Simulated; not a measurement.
System: SiSn₃O₈, space group Cmmm (No. 65) (cell built by us, not taken from a database).

The given structure:
```
CELL_PARAMETERS angstrom
3.25713 -3.26465 0.00000
3.25713 3.26465 0.00000
0.00000 0.00000 6.15455
ATOMIC_POSITIONS crystal
Si 0.50000 0.50000 0.00000
Sn 0.00000 0.00000 0.76096
O 0.21851 0.21851 0.00000
O 0.78149 0.78149 0.00000
O 0.68366 0.31634 0.77766
O 0.31634 0.68366 0.77766
Sn 0.50000 0.50000 0.50000
Sn 0.00000 0.00000 0.23904
O 0.19232 0.19232 0.50000
O 0.80768 0.80768 0.50000
O 0.68366 0.31634 0.22234
O 0.31634 0.68366 0.22234
```

How it was computed, with an electronic-structure code: Born effective charges by linear response at the zone centre, in units of the proton charge, Cartesian axes of the given cell; DFT, r2SCAN, plane waves, PAW. Level: r2SCAN, no spin polarisation.

```json
{"setting": "periodic directions", "value": "3"}
{"setting": "potentials", "value": "PAW"}
{"setting": "wave cutoff", "value": "500 eV"}
{"setting": "k mesh", "value": "4×4×4"}
```

Predict the mean Born effective charge of each atom. The cases: Si; Sn 1; O 1; O 2; O 3; O 4; Sn 2; Sn 3; O 5; O 6; O 7; O 8.

Si and Sn 2 share the largest size, 4.26 e, and the charges add up to 0.00 e. O 1 and O 2 are equally anisotropic; for O 1: its diagonal components run from −2.86 to −1.31 e.

```
atom  mean Born effective charge (e)  Born charge xx (e)  Born charge zz (e)
  Si                            4.26               4.776               4.447
Sn 1                            4.19               3.742               4.404
 O 1                           -2.07              -2.864              -2.043
 O 2                           -2.07              -2.864              -2.043
 O 3                           -2.13              -1.393              -2.308
 O 4                           -2.13              -1.393              -2.308
Sn 2                            4.25               4.490               4.569
Sn 3                            4.19               3.742               4.404
 O 5                           -2.12              -2.725              -2.254
 O 6                           -2.12              -2.725              -2.254
 O 7                           -2.13              -1.393              -2.308
 O 8                           -2.13              -1.393              -2.308
```

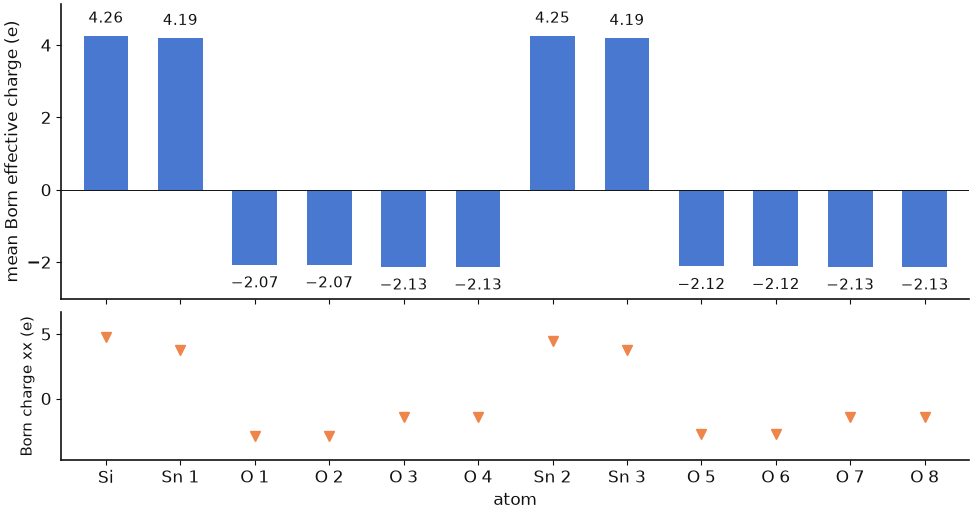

Limits of the calculation: empty bands loosely converged; reference bands not vouched for.

Cost: the run behind this (12 atoms in its input) needed 87 s of wall time on one NVIDIA H100 GPU, with 2 threads of AMD EPYC 7R13 (Zen 3). The host was shared, so the time is rough. The program was a development build.
